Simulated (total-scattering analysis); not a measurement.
# Coordination and bond angles in amorphous Ga₂O₃

The sample is amorphous Ga₂O₃ at 300 K, 65 atoms in a periodic box. The method: ab initio molecular dynamics, DFT, PBE, plane waves, PAW, Langevin thermostat, no spin, fixed volume, run in the unnamed code. The density is 5.20 g/cm³. All curves are averages over 1.7 ps. Such a short run of a small cell gives bond lengths well, but not slow rearrangements or the number of rare bonds. How it was made: atoms packed at random with minimum distances, then run at 2600, 1610 and 860 K in turn at this level with a cheaper basis. In so few picoseconds a glass can't settle as a real one does; its structure stays closer to the melt's.

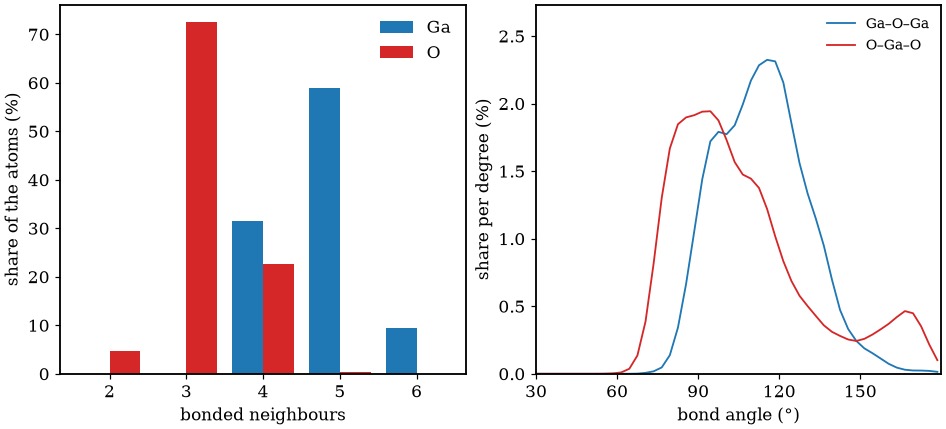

Two atoms count as bonded up to 2.56 Å for Ga–O, the first minimum of their pair function; no other pairs are counted. 59 % of the Ga atoms have five neighbours (4.78 on average). 72 % of the O atoms have three neighbours (3.19 on average). The Ga–O–Ga angle is most common between 106° and 122°. The O–Ga–O angle is most common between 80° and 100°.

Values given without a source come from calculations.

Run time: 6.2 min on 1 × NVIDIA GB200 (shared by up to 3 runs) with 16 threads of Arm Neoverse V2, shared host (unnamed code, dynamics of 1500 steps, PBE, Ga2O3, 65 atoms, k-mesh 1×1×1, cutoff 420 eV).
